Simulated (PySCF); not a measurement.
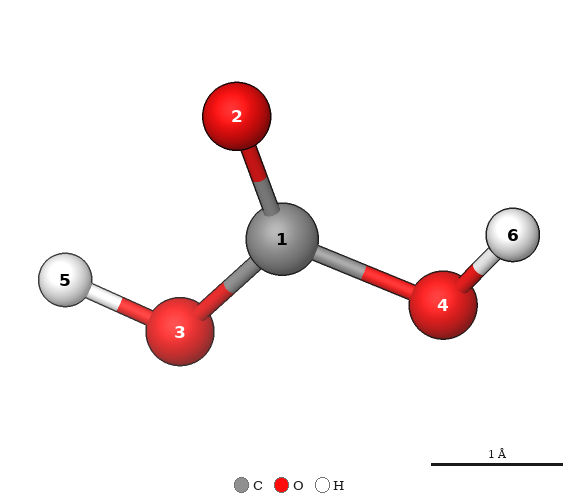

Atoms carry their numbers in the input. Computed geometry: PBE0/def2-TZVP optimisation.

Which atoms are bonded, and how long are the bonds?

| bond | length (Å) | order |
| --- | --- | --- |
| C1–O2 | 1.200 | double |
| C1–O3 | 1.331 | single |
| C1–O4 | 1.331 | single |
| O3–H5 | 0.965 | single |
| O4–H6 | 0.965 | single |

Cost: the calculation behind this (6 atoms in its input) took 1.8 min of wall time on 4 threads (processor not recorded).
